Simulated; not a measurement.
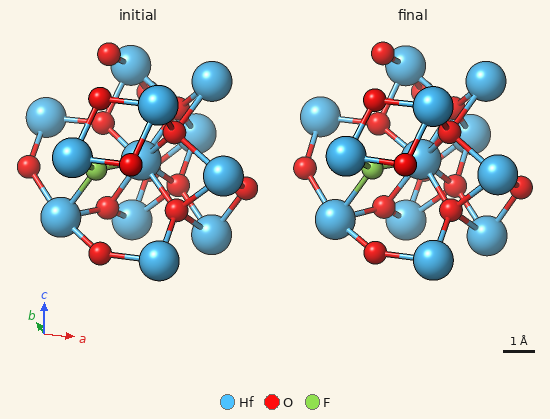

The structure of a defect cell of composition Hf32O63F (cell charge −1) before (left) and after (right) a relaxation, at one scale.

The picture is a ball-and-stick view of the atoms within 4.2 Å of the atom that moves most (axes of the cell of the calculation (origin shifted)), seen slightly off an axis.

Level of theory: DFT, PBEsol, PAW, plane waves. (plane-wave cutoff 420 eV; k-point mesh 1 × 1 × 1; mesh shifted by (0.25, 0.25, 0.25); no spin polarisation; atoms relaxed in a fixed cell; force threshold 0.03 eV/Å; at most 80 steps)

Describe what moved and what it gained.

After 5 accepted moves (7 points after the start) the energy has fallen by 1.931 eV per cell of the calculation. The largest force component goes from 4.1 to 0.016 eV/Å. The line search rejected the trial step at point 4 of the run. 1 step only repeated the SCF at the same geometry. A Hf atom moves most: 0.19 Å roughly along [2 1 0]. By element the largest moves are Hf 0.19 Å, O 0.11 Å, F 0.06 Å. The lattice vectors keep their values. Near-neighbour distances that change, for instance: Hf–Hf 3.358 → 3.592 Å, Hf–Hf 3.278 → 3.483 Å, Hf–Hf 3.504 → 3.301 Å, F–Hf 2.009 → 2.185 Å. Among the angles between lasting bonds that change: Hf–O–Hf 104.7° → 112.7°, Hf–O–Hf 147.4° → 141.0°, Hf–O–Hf 144.1° → 149.0°. The run took 15 s on 1 × NVIDIA GB300 Max-Q with 8 threads of Arm Neoverse-V2, peak memory 2.3 GiB.

Limits of the set-up: the cell is charged, on a uniform background, and energies carry no finite-size correction.
